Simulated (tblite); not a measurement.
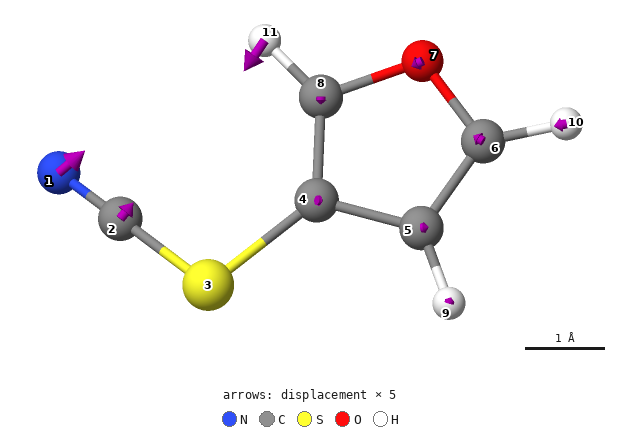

A relaxation of C$_{5}$H$_{3}$NOS. The starting structure is drawn; purple arrows show the displacements, magnified 5 times. The two geometries are superimposed by the best rigid fit.

Style: ball-and-stick. Shown at a tilt.

Level of theory: tblite, GFN2-xTB geometry optimisation, gas phase. 

> What did the optimiser do to the structure, and how much energy did it gain?

Over 30 geometry steps the energy falls by 2.66 kcal/mol. The largest move after the best rigid fit is that of H11, 0.095 Å. Largest moves by element: H 0.095 Å, N 0.090 Å, C 0.053 Å, O 0.033 Å, S 0.010 Å. Some distances before and after: N1–C2 1.174 → 1.146 Å, C4–C8 1.387 → 1.366 Å, C6–O7 1.360 → 1.341 Å, S3–C4 1.748 → 1.767 Å. Bond angles that change, for instance: O7–C8–H11 115.0° → 118.5°, C5–C6–H10 134.7° → 131.6°, C6–C5–H9 125.7° → 128.1°.
